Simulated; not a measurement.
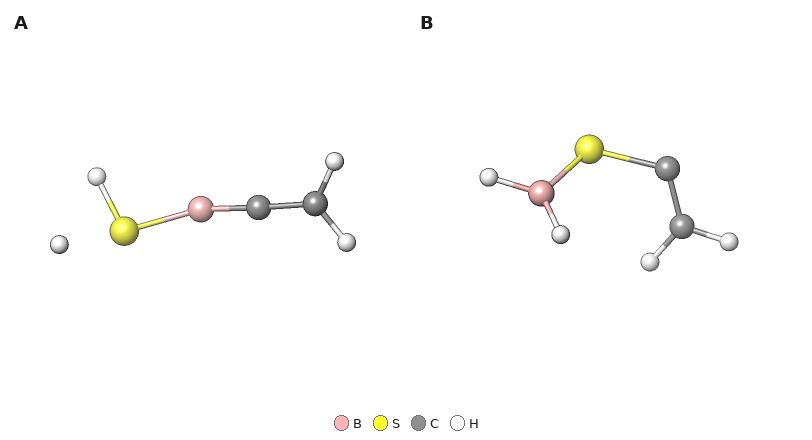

2 stationary structures of one formula. The species has charge −1 and is a spin singlet. Geometries: PBE-D4/def2-SVPD. Electronic energies: PBE-D4/def2-SVPD, without zero-point energy. No frequency run is at hand to confirm each as a minimum. Each is one conformer, not always the lowest.

**Rank them by energy, lowest first.**

B is lowest (C1); A lies 1.892 eV above it (C1).

Cost: of two timed runs behind this (inputs of 8 atoms), the shorter needed 36 s of wall time and the longer 70 s, on 2 threads of Arm Neoverse N1. The hosts were shared, and the program was a development build.
